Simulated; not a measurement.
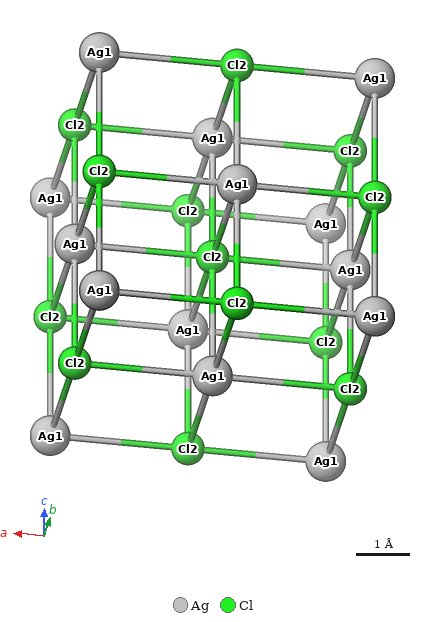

Fig. 1: The input geometry (ball-and-stick view of the cell 4 times as large as that of the calculation, set on its symmetry axes, seen at an oblique angle; atoms are numbered from 1 in the order of the input). Near neighbours in the crystal (not all of them lie inside the picture): Ag has 6 Cl at 2.69 Å; Cl has 6 Ag at 2.69 Å.

Run report: AgCl, single-point calculation

System: AgCl (Fm-3m, 2 atoms in the cell).
Method: DFT PBEsol, scalar-relativistic, plane waves, PAW, no spin polarisation.

Figures and captions count atoms from 1; the log counts them from 0 in places.

Input file
```yaml
crystal:
  lattice:
    - [0.0, 2.6912887284, 2.6912887284]
    - [2.6912887284, 0.0, 2.6912887284]
    - [2.6912887284, 2.6912887284, 0.0]
  atoms:
    - { symbol: Ag, position: [0.0, 0.0, 0.0] }
    - { symbol: Cl, position: [0.5, 0.5, 0.5] }
basis:
  ecutwfc: 420
kpoints:
  mp_grid: { grid: [6, 6, 6] }
hamiltonian:
  xc: pbesol
scf:
  occupations: { method: gaussian, width: 0.05 }
output:
  forces: true
  stress: true
  eigenvalues: true
```

Run on 1 thread of an Arm (aarch64) CPU, shared host.

Launched with:
```bash
dft run input.yaml --threads 1 --pin off --max-ram 1228MiB --backend cpu --events-out ev --progress --plain --runs-dir out
```

The program's output
```
Engine: dft, aarch64-unknown-linux-gnu
Pseudopotentials: kind: paw
Pseudopotential: Ag, paw, valence charge 19, recommended cutoff 420 eV (normal), Ag.paw
Pseudopotential: Cl, paw, valence charge 7, recommended cutoff 420 eV (normal), Cl.paw
Functional definition: PBEsol
  exchange = pbesol_x
  correlation = pbesol_c
Crystal: 2 atoms, lattice volume = 38.986 Å³
Basis set: ecut = 420 eV, 749 PW (Γ), exchange–correlation on 54×54×54 points (8 copies of the dense FFT grid, shifted against one another)
Bands: 17, of which v1, the nominal top of the filled ones, is band 13 counted from 1 (12 counted from 0)
Symmetry: 48 space group operations
Space group: Fm-3m (ITA 225), of the structure as read, at distance tolerance 3.4e-5 Å
k-points: 16 of 216
Non-local potential: Ag, projectors of the file, l = 0: 3, l = 1: 2, l = 2: 2, l = 3: 1
Non-local potential: Cl, projectors of the file, l = 0: 2, l = 1: 2, l = 2: 2
PAW form: soft (Blöchl's): semilocal exchange-correlation on the pseudo side does not see the compensation charge
PAW frozen core: Ag, regenerated for the run's functional, and the local potential with it (the file was generated under x = pbe(κ = 0.804, μ = 0.2195149727645171), c = pbe(β = 0.06672455060314922))
PAW frozen core: Cl, regenerated for the run's functional, and the local potential with it (the file was generated under x = pbe(κ = 0.804, μ = 0.2195149727645171), c = pbe(β = 0.06672455060314922))
PAW one-centre angular grid: Ag, 590 points (default); XC on 64 Gauss nodes
PAW one-centre angular grid: Cl, 110 points (default); XC on 64 Gauss nodes
Initial density: superposition of atomic densities (neutral atoms: chi_scale 0, normalization atom), corrected by the library's trained network
Initial wavefunctions: pseudopotential atomic-orbital guess
Functional: x = pbesol(κ = 0.804, μ = 0.12345679012345678), c = pbesol(β = 0.046)
SCF iter   1: F=—  HF=-8583.803028 eV  |F-HF|=—  |Δ(HF+E_count)|=         —  Δρ=8.26e-3  dr2=2.77e-2  ethr=1.77e-3  ⟨swp⟩=5.8  Hψ=1286  notcnv=0
preconditioner: auto → none  [insulator: Δε(μ)=0.630 eV  Ē_g=11.177 eV  σ=0.050 eV  W_gap=1.00  n_scr=14 (ndim 8)  ℏωp=25.2 eV  f_vac=0.019  D(μ)=0.00/eV (n_scr^D=0)  ε∞_Penn≈6.1]
SCF iter   2: F=—  HF=-8583.794904 eV  |F-HF|=—  |Δ(HF+E_count)|=   8.12e-3  Δρ=2.50e-3  dr2=1.23e-3  ethr=1.06e-4  ⟨swp⟩=2.2  Hψ=600  notcnv=0
SCF iter   3: F=—  HF=-8583.794574 eV  |F-HF|=—  |Δ(HF+E_count)|=   3.30e-4  Δρ=9.59e-4  dr2=2.39e-4  ethr=4.72e-6  ⟨swp⟩=2.1  Hψ=462  notcnv=0
SCF iter   4: F=—  HF=-8583.794524 eV  |F-HF|=—  |Δ(HF+E_count)|=   5.02e-5  Δρ=4.14e-4  dr2=3.22e-5  ethr=9.20e-7  ⟨swp⟩=2.1  Hψ=356  notcnv=0
SCF iter   5: F=—  HF=-8583.794534 eV  |F-HF|=—  |Δ(HF+E_count)|=   1.04e-5  Δρ=6.86e-5  dr2=8.57e-7  ethr=1.24e-7  ⟨swp⟩=1.1  Hψ=274  notcnv=0
SCF iter   6: F=-8583.794534 eV  HF=-8583.794534 eV  |F-HF|=1.14e-8  |Δ(HF+E_count)|=   1.34e-8  Δρ=8.14e-6  dr2=2.24e-8  ethr=3.85e-10  ⟨swp⟩=5.0  Hψ=1195  notcnv=0
SCF 1 converged in 6 iterations: F = -8583.794534 eV  dr2 = 2.24e-8
  greatest PAW one-centre occupation: 1.001 electrons in one spin orbital (limit 2), on the Ag atom at site 0 (counted from 0), in its partial waves of l = 0
SCF converged after 6 iterations
Free energy (F): -8583.794534 eV
Harris-Foulkes:  -8583.794534 eV  (|F-HF|=1.14e-8)
Internal energy: -8583.794534 eV  (E = F + TS)
E sigma→0 (E₀):  -8583.794534 eV
Fermi energy:    9.963001 eV
--- Per-component energies (eV) ---
  E_band       = -329.895402
  E_kinetic    = 689.893693
  E_local      = -3071.293748  (includes V_loc(G=0)·N_el)
  E_nonlocal   = 115.588426
  E_hartree    = 1351.643080
  E_xc         = -288.072638
  E_vxc        = -353.667665  (∫ρ·V_xc dr)
  E_paw        = -4479.779368  (= ΣΔE_a)
  E_vpaw       = -413.709727  (= ΣTr[D̂ρ^β])
  E_aug_tail   = 0.000396  (compensation charges beyond the density's cutoff)
  E_ewald      = -2902.175546
  E_core_change = 0.401171  (= ΣΔE_core)
  E_smearing   = -0.000000  (= −TS)
  E_closure    = 0.000000  (closes the sum)
  Σ components = -8583.794534   (vs F -8583.794534, Δ=0.00e0)
--- Forces (eV/Å), atoms counted from 1 ---
  atom   1  Ag    -0.00000000     0.00000000    -0.00000000
  atom   2  Cl     0.00000000    -0.00000000    -0.00000000
  max |Σ_I F_I| component: 5.46e-30 eV/Å
--- Stress (GPa, compression-positive) ---
        2.255674       0.000000      -0.000000
        0.000000       2.255674      -0.000000
        0.000000       0.000000       2.255674
  P = ⅓ Tr σ = 2.2557 GPa (22.557 kbar)
--- Band table (eV; the first three rows and the last of 16) ---
  k-point 0: bands = ["-80.3753", "-43.9340", "-43.9340", "-43.9340", "-6.1865", "6.7119", "6.7119", "6.7119", "6.7567", "6.7567", "6.8851", "6.8851", "6.8851", "10.3231", "20.1089", "20.1089", "20.1089"]
  k-point 1: bands = ["-80.3752", "-43.9352", "-43.9342", "-43.9342", "-6.0507", "5.5094", "5.7416", "5.7416", "6.8268", "6.8268", "7.1190", "8.0530", "8.0530", "11.5678", "18.1799", "19.4801", "19.4801"]
  k-point 2: bands = ["-80.3752", "-43.9376", "-43.9345", "-43.9345", "-5.7565", "4.0714", "5.0246", "5.0246", "7.0595", "7.0595", "7.3832", "9.1301", "9.1301", "13.1353", "16.5969", "17.6581", "17.6581"]
  k-point 15: bands = ["-80.3750", "-43.9378", "-43.9365", "-43.9359", "-5.5535", "4.6763", "4.9377", "5.2242", "7.0355", "7.3323", "7.3486", "7.3508", "8.0174", "13.0391", "17.1166", "17.7008", "18.5260"]
```

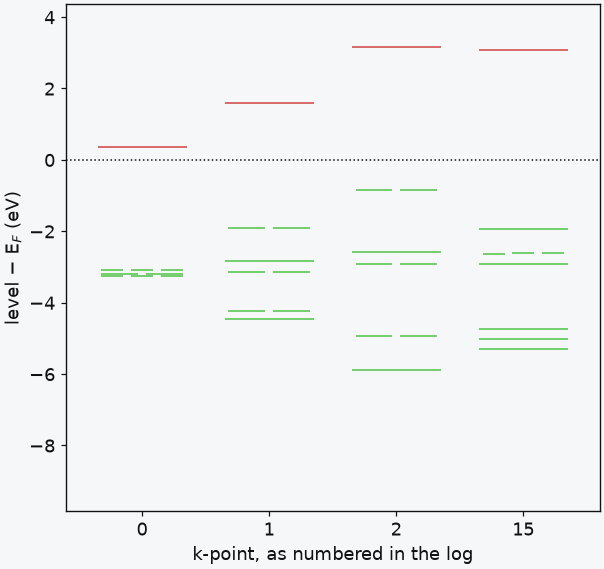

Fig. 2: Kohn–Sham levels near the Fermi level (dotted) at the few k-points that the log prints; levels within 0.02 eV of each other stand side by side. Among these points the highest filled and lowest empty levels are 1.19 eV apart; the gap on the full mesh, 0.73 eV, has an edge at a point that isn't printed.

Summary

- outcome: converged
- space group (tolerance 0.01 Å): Fm-3m (225)
- electrons treated: 26
- free energy: −8583.7945 eV
- Fermi energy: 9.963 eV
- gap on the k-point mesh: 0.73 eV
- pressure: 2.26 GPa
- largest force (length of the vector): under 0.001 eV/Å
- wall time: 1.8 s
- peak memory: 0.29 GiB
